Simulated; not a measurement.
# ZrWO4: single-point calculation

System: ZrWO4 (6 atoms in the cell).
Method: DFT PBE, scalar-relativistic, plane waves, PAW, no spin polarisation.

The structure was made by a generator, so it may or may not be a known phase.

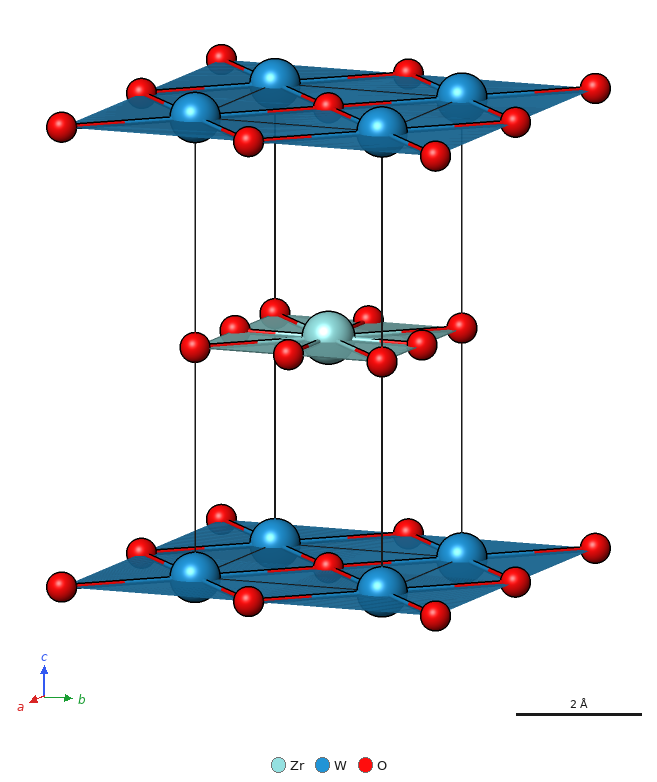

Fig. 1: The input geometry (polyhedral view of the cell of the calculation, seen slightly off an axis; polyhedra are completed across the faces of the cell).

### Input file
```yaml
crystal:
  lattice:
    - [3.26962239, 0.0, 0.0]
    - [0.0, 3.26962239, 0.0]
    - [0.0, 0.0, 7.52039705]
  atoms:
    - { symbol: Zr, position: [0.5, 0.5, 0.5] }
    - { symbol: W, position: [0.0, 0.0, 0.0] }
    - { symbol: O, position: [0.0, 0.5, 0.5] }
    - { symbol: O, position: [0.5, 0.0, 0.5] }
    - { symbol: O, position: [0.5, 0.5, 0.0] }
    - { symbol: O, position: [0.0, 0.0, 0.5] }
basis:
  ecutwfc: 420
kpoints:
  mp_grid: { grid: [6, 6, 2] }
hamiltonian:
  xc: pbe
scf:
  occupations: { method: gaussian, width: 0.1 }
  lower_state_search: "off"
output:
  forces: true
  stress: true
  eigenvalues: true
```

Hardware: 1 thread of Intel Xeon (Granite Rapids), 12 GiB of memory available, shared host.

Run as:
```bash
dft run input.yaml --threads 1 --pin off --max-ram 2560MiB --backend cpu --events-out ev --progress --plain --runs-dir out
```

### Output
```
Engine: dft, x86_64-unknown-linux-gnu
Pseudopotentials: kind: paw
Pseudopotential: Zr, paw, valence charge 12, recommended cutoff 420 eV (normal), Zr.paw
Pseudopotential: W, paw, valence charge 14, recommended cutoff 420 eV (normal), W.paw
Pseudopotential: O, paw, valence charge 6, recommended cutoff 420 eV (normal), O.paw
Functional definition: PBE
  parameter kappa = 0.804
  parameter beta = 0.06672455060314922
  exchange = pbe_x(kappa = kappa, mu = beta*pi^2/3)
  correlation = pbe_c(beta = beta)
Crystal: 6 atoms, lattice volume = 80.396 Å³
Basis set: ecut = 420 eV, 1617 PW (Γ), exchange–correlation on 48×48×108 points (8 copies of the dense FFT grid, shifted against one another)
Bands: 31, of which v1, the nominal top of the filled ones, is band 25 counted from 1 (24 counted from 0)
Symmetry: 16 space group operations
Space group: P4/mmm (ITA 123), of the structure as read, at distance tolerance 4.3e-5 Å
k-points: 20 of 72
Non-local potential: Zr, projectors of the file, l = 0: 3, l = 1: 2, l = 2: 2, l = 3: 2
Non-local potential: W, projectors of the file, l = 0: 3, l = 1: 2, l = 2: 2, l = 3: 1
Non-local potential: O, projectors of the file, l = 0: 2, l = 1: 2, l = 2: 1
PAW form: soft (Blöchl's): semilocal exchange-correlation on the pseudo side does not see the compensation charge
PAW one-centre angular grid: Zr, 590 points (default); XC on 64 Gauss nodes
PAW one-centre angular grid: W, 590 points (default); XC on 64 Gauss nodes
PAW one-centre angular grid: O, 110 points (default); XC on 64 Gauss nodes
Initial density: superposition of atomic densities (neutral atoms: chi_scale 0, normalization atom), corrected by the library's trained network
Initial wavefunctions: pseudopotential atomic-orbital guess
Functional: x = pbe(κ = 0.804, μ = 0.2195149727645171), c = pbe(β = 0.06672455060314922)
SCF iter   1: F=—  HF=-16811.695734 eV  |F-HF|=—  |Δ(HF+E_count)|=         —  Δρ=3.95e-2  dr2=2.42e0  ethr=1.77e-3  ⟨swp⟩=5.2  Hψ=2591  notcnv=0
preconditioner: auto → Kerker (q_TF=auto, 2.521 Å⁻¹)  [metal: Δε(μ)=0.023 eV  Ē_g=10.263 eV  σ=0.100 eV  W_gap=0.13  n_scr=18 (ndim 8)  ℏωp=24.0 eV  f_vac=0.000  D(μ)=6.01/eV (n_scr^D=56)]
SCF iter   2: F=—  HF=-16811.518157 eV  |F-HF|=—  |Δ(HF+E_count)|=   1.78e-1  Δρ=1.93e-2  dr2=7.44e-1  ethr=1.77e-3  ⟨swp⟩=1.9  Hψ=873  notcnv=0  defer=4
SCF iter   3: F=—  HF=-16811.442453 eV  |F-HF|=—  |Δ(HF+E_count)|=   7.57e-2  Δρ=9.57e-3  dr2=2.37e-1  ethr=1.49e-3  ⟨swp⟩=2.0  Hψ=866  notcnv=0  defer=4
SCF iter   4: F=—  HF=-16811.422796 eV  |F-HF|=—  |Δ(HF+E_count)|=   1.97e-2  Δρ=5.14e-3  dr2=1.01e-1  ethr=4.73e-4  ⟨swp⟩=1.1  Hψ=782  notcnv=0  defer=9
SCF iter   5: F=—  HF=-16811.412510 eV  |F-HF|=—  |Δ(HF+E_count)|=   1.03e-2  Δρ=2.78e-3  dr2=1.03e-2  ethr=2.01e-4  ⟨swp⟩=1.3  Hψ=609  notcnv=0  defer=9
SCF iter   6: F=—  HF=-16811.410958 eV  |F-HF|=—  |Δ(HF+E_count)|=   1.55e-3  Δρ=9.55e-4  dr2=1.45e-3  ethr=2.06e-5  ⟨swp⟩=1.2  Hψ=635  notcnv=0  defer=10
SCF iter   7: F=—  HF=-16811.410754 eV  |F-HF|=—  |Δ(HF+E_count)|=   2.04e-4  Δρ=3.48e-4  dr2=1.24e-4  ethr=2.90e-6  ⟨swp⟩=2.0  Hψ=858  notcnv=0  defer=10
SCF iter   8: F=—  HF=-16811.410760 eV  |F-HF|=—  |Δ(HF+E_count)|=   6.12e-6  Δρ=1.45e-4  dr2=2.47e-5  ethr=2.48e-7  ⟨swp⟩=2.4  Hψ=1034  notcnv=0  defer=11
SCF iter   9: F=—  HF=-16811.410127 eV  |F-HF|=—  |Δ(HF+E_count)|=   6.32e-4  Δρ=6.11e-5  dr2=5.89e-6  ethr=4.93e-8  ⟨swp⟩=2.0  Hψ=942  notcnv=0  defer=11
SCF iter  10: F=—  HF=-16811.410128 eV  |F-HF|=—  |Δ(HF+E_count)|=   6.05e-7  Δρ=5.81e-5  dr2=7.63e-6  ethr=1.18e-8  ⟨swp⟩=1.4  Hψ=614  notcnv=0  defer=11
SCF iter  11: F=—  HF=-16811.410128 eV  |F-HF|=—  |Δ(HF+E_count)|=   2.51e-7  Δρ=2.36e-5  dr2=1.40e-6  ethr=1.18e-8  ⟨swp⟩=1.0  Hψ=605  notcnv=0  defer=11
SCF iter  12: F=—  HF=-16811.410128 eV  |F-HF|=—  |Δ(HF+E_count)|=   4.38e-8  Δρ=8.51e-6  dr2=1.54e-7  ethr=2.80e-9  ⟨swp⟩=1.0  Hψ=605  notcnv=0  defer=11
SCF iter  13: F=-16811.410128 eV  HF=-16811.410128 eV  |F-HF|=1.00e-9  |Δ(HF+E_count)|=   6.14e-9  Δρ=9.01e-7  dr2=1.32e-9  ethr=2.00e-10  ⟨swp⟩=6.8  Hψ=1978  notcnv=0
SCF 1 converged in 13 iterations: F = -16811.410128 eV  dr2 = 1.32e-9
  greatest PAW one-centre occupation: 1.000 electrons in one spin orbital (limit 2), on the Zr atom at site 0 (counted from 0), in its partial waves of l = 1
```

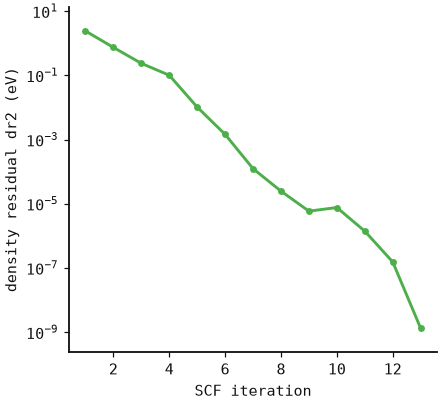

Fig. 2: Convergence of the self-consistent field: density residual dr2 against the SCF iteration. The residual falls almost steadily, with no more than small rises.

```
SCF converged after 13 iterations
Free energy (F): -16811.410128 eV
Harris-Foulkes:  -16811.410128 eV  (|F-HF|=1.00e-9)
Internal energy: -16811.370493 eV  (E = F + TS)
E sigma→0 (E₀):  -16811.390310 eV
Entropy (-TS):   -0.039635 eV (-6.606 meV/atom)
Fermi energy:    11.495819 eV
--- Per-component energies (eV) ---
  E_band       = -391.306012
  E_kinetic    = 1555.412617
  E_local      = -4667.035104  (includes V_loc(G=0)·N_el)
  E_nonlocal   = 277.772195
  E_hartree    = 1807.099245
  E_xc         = -733.958487
  E_vxc        = -820.010458  (∫ρ·V_xc dr)
  E_paw        = -12152.670799  (= ΣΔE_a)
  E_vpaw       = -351.652238  (= ΣTr[D̂ρ^β])
  E_aug_tail   = 0.009592  (compensation charges beyond the density's cutoff)
  E_ewald      = -2897.999751
  E_smearing   = -0.039635  (= −TS)
  E_closure    = 0.000000  (closes the sum)
  Σ components = -16811.410128   (vs F -16811.410128, Δ=0.00e0)
--- Forces (eV/Å), atoms counted from 1 ---
  atom   1  Zr     0.00000000    -0.00000000    -0.00000000
  atom   2  W      0.00000000     0.00000000     0.00000000
  atom   3  O      0.00000000     0.00000000     0.00000000
  atom   4  O      0.00000000    -0.00000000    -0.00000000
  atom   5  O      0.00000000    -0.00000000    -0.00000000
  atom   6  O      0.00000000     0.00000000     0.00000000
  max |Σ_I F_I| component: 2.44e-28 eV/Å
--- Stress (GPa, compression-positive) ---
      175.649211       0.000000      -0.000000
        0.000000     175.649211      -0.000000
       -0.000000      -0.000000      -1.941969
  P = ⅓ Tr σ = 116.4522 GPa (1164.522 kbar)
--- Band table (eV; the first three rows and the last of 20) ---
  k-point 0: bands = ["-63.5469", "-38.1816", "-27.7993", "-27.7993", "-27.3555", "-18.3847", "-18.3847", "-15.7138", "-14.5521", "-12.1783", "-8.3824", "-3.5240", "-0.8534", "-0.8534", "2.4459", "5.0237", "6.6843", "6.7881", "6.7881", "8.5607", "8.6453", "9.7736", "10.4805", "10.4805", "11.7336", "11.7631", "11.9120", "11.9120", "11.9931", "12.7501", "12.7501"]
  k-point 1: bands = ["-63.5469", "-38.1816", "-27.7993", "-27.7993", "-27.3555", "-18.3846", "-18.3846", "-15.7138", "-14.5520", "-12.1783", "-8.3820", "-3.5240", "-0.8532", "-0.8532", "2.4421", "5.0237", "6.4867", "6.7878", "6.7878", "8.5638", "9.6761", "9.8526", "10.4809", "10.4809", "10.6922", "11.7402", "11.7646", "11.9901", "11.9901", "11.9915", "12.6516"]
  k-point 2: bands = ["-63.5455", "-38.1500", "-27.8417", "-27.7947", "-27.3521", "-19.4216", "-18.3386", "-15.6704", "-13.6915", "-11.2492", "-8.2387", "-4.9712", "-1.3354", "1.3117", "2.2515", "4.6592", "5.6110", "6.1942", "6.5906", "8.1075", "9.1082", "9.3771", "9.4590", "10.5486", "11.9542", "11.9939", "12.4848", "12.8337", "12.8739", "12.9754", "13.4041"]
  k-point 19: bands = ["-63.5361", "-37.9328", "-27.9352", "-27.9352", "-27.3291", "-20.7546", "-20.7546", "-15.3712", "-12.1499", "-8.0936", "-4.6369", "-4.6369", "-0.5945", "2.4067", "2.4067", "2.9473", "5.7617", "5.7617", "5.9194", "6.1187", "6.5958", "7.3759", "8.1121", "8.1121", "10.2485", "10.2485", "11.7189", "12.7339", "13.4226", "14.2788", "15.7280"]
```

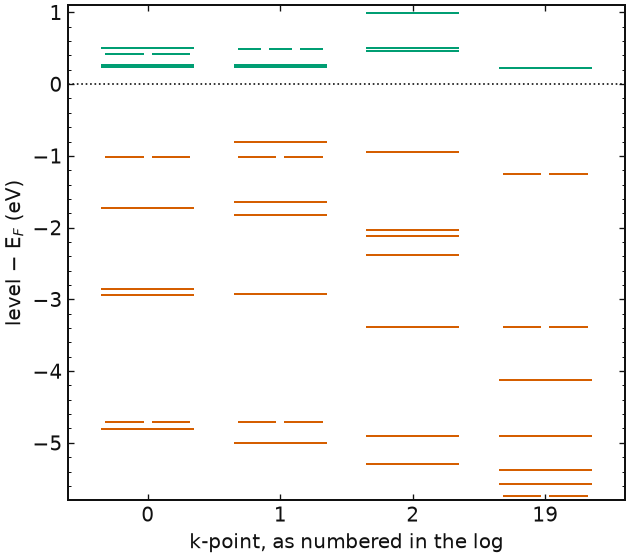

Fig. 3: Kohn–Sham levels near the Fermi level (dotted) at the few k-points that the log prints; levels within 0.02 eV of each other stand side by side. The system is metallic on the full mesh.

### Key numbers

| quantity | value |
| --- | --- |
| outcome | converged |
| space group (tolerance 0.01 Å) | P4/mmm (123) |
| electrons treated | 50 |
| free energy | −16811.4101 eV |
| Fermi energy | 11.496 eV |
| gap on the k-point mesh | none (metallic) |
| pressure | 116.45 GPa |
| largest force (length of the vector) | under 0.001 eV/Å |
| wall time | 2.1 s |
| peak memory | 0.44 GiB |

### Notes

Spin–orbit coupling is left out, which matters for W.
